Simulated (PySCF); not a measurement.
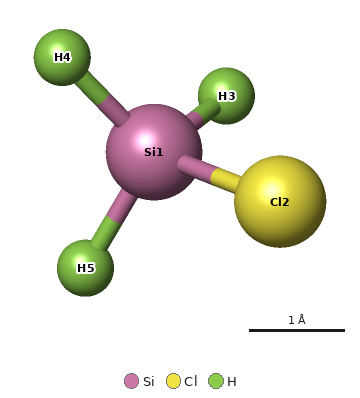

The structure as given in the input (ball-and-stick view, seen at a tilt; atoms are numbered from 1 in the order of the input).

## What a change does: excited-state calculation on SiH3Cl

System: SiH3Cl (chlorosilane).
Method of run A: TDDFT PBE0/6-31G*, vertical, gas phase, core orbitals frozen in the response (PySCF 2.14.0).

The geometry comes from this level: PBE0-D3(BJ)/def2-SVP. Text and figures count atoms from 1; the logs count them from 0 in places.

## Input, run A
```
{"job": {"kind": "uv", "xc": "PBE0", "basis": "6-31G*"}, "charge": 0, "multiplicity": 1}
Si     1.164099     0.919178    -0.417246
Cl     3.226844     0.843610    -0.295266
H      0.705614    -0.067343    -1.433819
H      0.755604     2.293649    -0.818468
H      0.591278     0.583531     0.915376
```

The first line tells a small driver script what to run in PySCF; the rest is the geometry in Å.

Launched with:
```bash
OMP_NUM_THREADS=1 python <driver script> task.json out
```

Hardware: 1 CPU thread, shared host.

## Output (run A)
```
coarse grid: 5112 points
cycle   1  E = -751.2214803715  dE = -8.258e-02  |g| = 2.158e-01  |ddm| = 1.797e+00
cycle   2  E = -751.2205354610  dE =  9.449e-04  |g| = 2.256e-01  |ddm| = 6.269e-01
cycle   3  E = -751.2372991819  dE = -1.676e-02  |g| = 6.298e-03  |ddm| = 3.265e-01
cycle   4  E = -751.2373155262  dE = -1.634e-05  |g| = 1.388e-03  |ddm| = 1.307e-02
cycle   5  E = -751.2373161726  dE = -6.465e-07  |g| = 1.597e-04  |ddm| = 2.274e-03
final grid: 39792 points
cycle   6  E = -751.2110383476  dE = -2.244e-06  |g| = 9.643e-04  |ddm| = 5.736e-03
cycle   7  E = -751.2110383805  dE = -3.290e-08  |g| = 9.157e-04  |ddm| = 2.689e-03
cycle   8  E = -751.2110386500  dE = -2.695e-07  |g| = 5.207e-05  |ddm| = 1.357e-03
cycle   9  E = -751.2110386509  dE = -8.489e-10  |g| = 1.714e-05  |ddm| = 8.860e-05
converged SCF energy = -751.2110386509

Static polarisability (au): isotropic 30.199, principal 26.529 26.534 37.534

Singlet excitations
state   eV       nm        f      main configurations
  1   7.2891    170.1   0.00724   H->L 0.99
  2   7.2894    170.1   0.00726   H-1->L 0.99
  3   9.1432    135.6   0.00000   H-1->L+1 0.40, H->L+2 0.40, H->L+1 0.10
  4   9.1917    134.9   0.00504   H-2->L 0.86
  5   9.1927    134.9   0.00500   H-3->L 0.86
  6   9.4101    131.8   0.02586   H->L+1 0.39, H-1->L+2 0.37, H-2->L 0.12
  7   9.4106    131.7   0.02598   H->L+2 0.38, H-1->L+1 0.38, H-3->L 0.12
  8   9.4525    131.2   0.01649   H-4->L 0.41, H-1->L+2 0.24, H->L+1 0.22
  9  10.3363    120.0   0.01676   H-1->L+3 0.52, H->L+3 0.41
 10  10.3365    119.9   0.01679   H->L+3 0.52, H-1->L+3 0.41

Triplet excitations (Tamm-Dancoff, eV): 6.8839 6.8842 8.5579 8.5590
```

Run B used a changed input.

## The two runs side by side

| quantity | run A | run B |
| --- | --- | --- |
| outcome | converged | converged |
| total energy (hartree) | −751.211039 | −751.288108 |
| HOMO (eV) | −8.97 | −9.05 |
| LUMO (eV) | −0.13 | −0.48 |
| dipole moment (D) | 1.75 | 1.34 |
| lowest excitation (eV) | 7.29 | 7.14 |
| SCF iterations | 9 | 10 |
| strongest computed line (eV) | 9.41 | 8.95 |
| basis functions | 42 | 169 |
| wall time (shared host) | 2.3 s | 12 s |

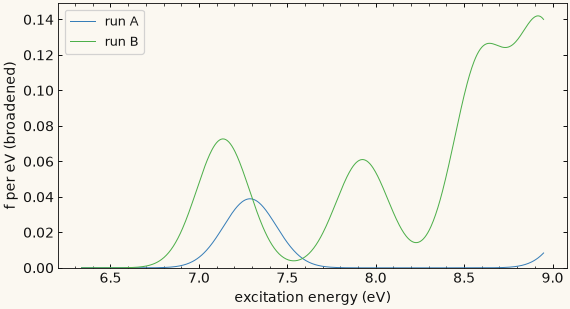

Absorption of the two runs from their computed states, each broadened by a Gaussian of 0.35 eV full width; the range ends where the shorter list of states ends.

Which change of the input explains these differences?

The change (lines with − go, lines with + come):
```diff
-"basis": "6-31G*"
+"basis": "aug-cc-pVTZ"
```

The total energy of run B is 48.4 kcal/mol lower, which measures the change of settings and not a stability. The HOMO goes from −8.97 to −9.05 eV. The LUMO goes from −0.13 to −0.48 eV. The dipole moment goes from 1.75 to 1.34 D. The lowest excitation goes from 7.29 to 7.14 eV. The strongest computed line goes from 9.41 to 8.95 eV (the strongest in each run, whichever transition that is). Diffuse functions give room to the loosely bound empty orbitals, which lowers the LUMO. The SCF takes 10 iterations against 9. The basis functions go from 42 to 169.

## Output (run B)
```
coarse grid: 5112 points
cycle   1  E = -751.2618763394  dE = -8.893e-02  |g| = 2.208e-01  |ddm| = 3.740e+00
cycle   2  E = -751.2599580640  dE =  1.918e-03  |g| = 2.364e-01  |ddm| = 8.133e-01
cycle   3  E = -751.2746166604  dE = -1.466e-02  |g| = 1.896e-02  |ddm| = 3.616e-01
cycle   4  E = -751.2746959028  dE = -7.924e-05  |g| = 5.467e-03  |ddm| = 3.321e-02
cycle   5  E = -751.2747031723  dE = -7.270e-06  |g| = 1.286e-03  |ddm| = 9.816e-03
final grid: 39792 points
cycle   6  E = -751.2881067893  dE = -8.680e-06  |g| = 1.811e-03  |ddm| = 5.252e-02
cycle   7  E = -751.2881065794  dE =  2.099e-07  |g| = 1.969e-03  |ddm| = 5.359e-03
cycle   8  E = -751.2881076057  dE = -1.026e-06  |g| = 8.030e-05  |ddm| = 2.868e-03
cycle   9  E = -751.2881076075  dE = -1.821e-09  |g| = 2.484e-05  |ddm| = 2.062e-04
cycle  10  E = -751.2881076077  dE = -1.622e-10  |g| = 6.976e-06  |ddm| = 5.239e-05
converged SCF energy = -751.2881076077

Static polarisability (au): isotropic 43.051, principal 39.461 39.464 50.227

Singlet excitations
state   eV       nm        f      main configurations
  1   7.1363    173.7   0.01353   H->L 0.97
  2   7.1366    173.7   0.01355   H-1->L 0.97
  3   7.9249    156.4   0.01137   H->L+1 0.97
  4   7.9253    156.4   0.01137   H-1->L+1 0.97
  5   8.3453    148.6   0.00000   H-1->L+2 0.41, H->L+3 0.41
  6   8.5680    144.7   0.01518   H->L+2 0.32, H-1->L+3 0.31, H-1->L+2 0.10
  7   8.5683    144.7   0.01523   H->L+3 0.32, H-1->L+2 0.31, H->L+2 0.10
  8   8.6576    143.2   0.01455   H-1->L+3 0.40, H->L+2 0.39
  9   8.9484    138.6   0.02436   H-2->L 0.85
 10   8.9493    138.5   0.02456   H-3->L 0.85

Triplet excitations (Tamm-Dancoff, eV): 6.7437 6.7440 7.6346 7.6347
```

Hardware for the timed runs behind this: one thread of Arm Neoverse N1. The machines were shared with other jobs.
